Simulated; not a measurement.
# Layer-resolved density of states of Ta(111)

The density of states of Ta(111), projected onto the atoms of each layer (PBEsol, 12 × 12 k-points in the plane). Symbols along the top name the layers, the dashed line is the Fermi level. The brightest or darkest 1 % of values share one colour.

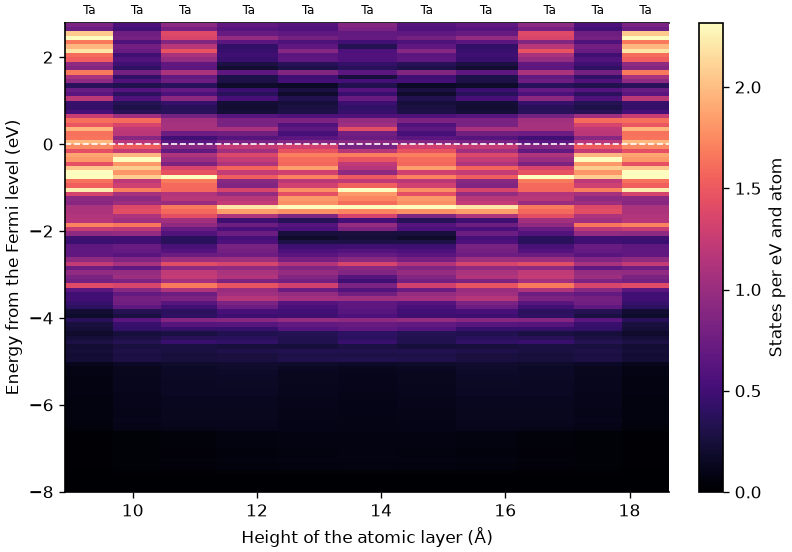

Within 1 eV of the Fermi level the lowest layer holds 1.61 states per eV and atom, the topmost 1.61 and the middle one 1.02. Of the filled states down to −8 eV, those at the surface spread less (root-mean-square width 1.39 eV) than those in the middle (1.59 eV), as atoms with fewer neighbours have narrower bands. Only some of the empty bands were computed, so the map stops below the last of them and may lack states near its top. Spin–orbit coupling is left out.

Run time: 2.6 min on 8 threads of Arm Neoverse N1, shared host (SCF, bands and DOS, PBEsol, Ta, 11 atoms, k-mesh 12×12×1, cutoff 420 eV).
